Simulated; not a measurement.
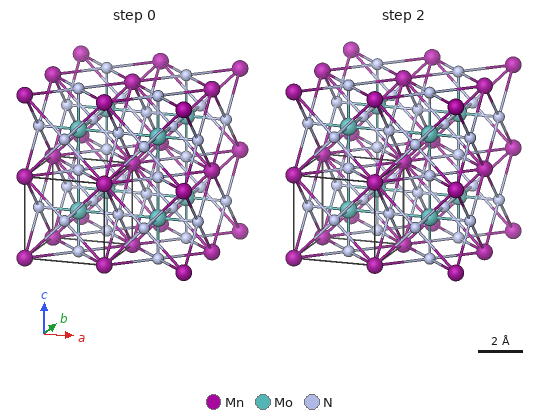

The structure of crystalline MnMoN₃ (a generated structure, set up in Pm-3m) (coarse preliminary run) before (left) and after (right) a relaxation, at one scale.

A ball-and-stick model of the cell of the calculation, repeated 2 × 2 × 2 with one cell outlined, seen slightly off an axis.

Computed with DFT PBE, scalar-relativistic, plane waves, PAW. Settings: plane-wave cutoff 420 eV; k-point mesh 4 × 4 × 4; occupations gaussian; smearing width 0.1 eV; collinear spin; cell and atoms relaxed; force threshold 0.04 eV/Å; at most 70 steps.

What changed between the two?

Answer. Over 1 accepted move (2 points after the start) the energy falls by 26.0 meV per atom. All forces vanish by symmetry, so only the cell relaxes. The pressure goes from 12.96 to −0.06 GPa. The SCF was repeated once at an unchanged geometry on a basis and grid sized afresh for the cell, which shifted the energy by 2.5 meV per atom at most. The atoms keep their places relative to the cell (all moves are under 0.005 Å). Cell: a = b = c 3.862 → 3.937 Å (+1.9 %). Volume +5.9 %. Some distances before and after: Mn–N 2.731 → 2.784 Å, Mo–N 1.931 → 1.968 Å. The space group stays Pm-3m (No. 221). The run took 11 s on 1 thread of Arm Neoverse V1, with other jobs on the host, peak memory 0.33 GiB.

Limits of the set-up: the k-point mesh is coarse for a cell with partly filled bands.
